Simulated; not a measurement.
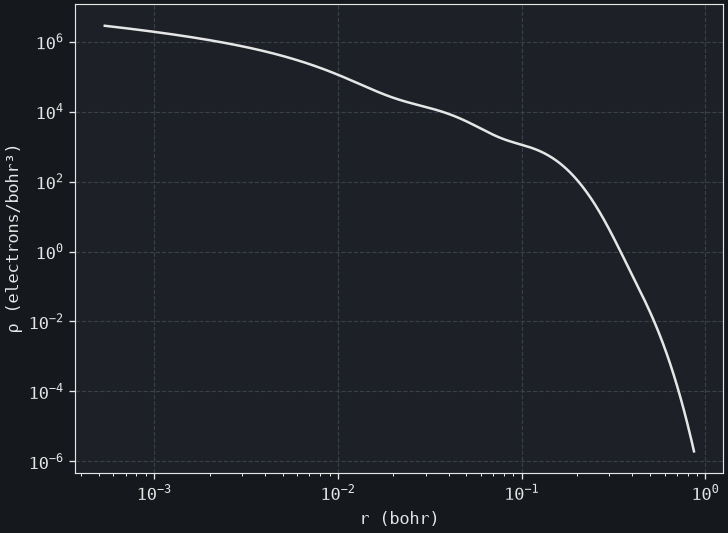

The neptunium ion Np⁶⁵⁺; electrons: [Ne] 3s1.75 3p6 3d10 4f0.25 (open shells shared over both j by 2j + 1). Computed with the in-house radial solver: Dirac Kohn-Sham, LDA (Slater exchange, VWN5 correlation), spin-unpolarised, spherical densities, finite nucleus.

The plot shows the electron density ρ(r) on a logarithmic scale.

Question: Read the plot.

Answer: The density falls from 2.8×10⁶ electrons/bohr³ at the inner end (r = 0.00054 bohr) to 0.001 at r = 0.623 bohr, a common measure of the size of an atom or ion. The highest occupied orbital, 4f7/2 (⟨r⟩ = 0.258 bohr, −3777 eV), is also the most diffuse and sets the fall-off far out: over the last part drawn ln ρ falls by 26 per bohr, against 2√(−2ε) = 33 for the pure exponential. The steps in the slope mark the shells; the radial density has its minima at 0.018 and 0.079 bohr.

Timing: the run behind this took 0.13 s of wall time on one thread (processor not recorded).
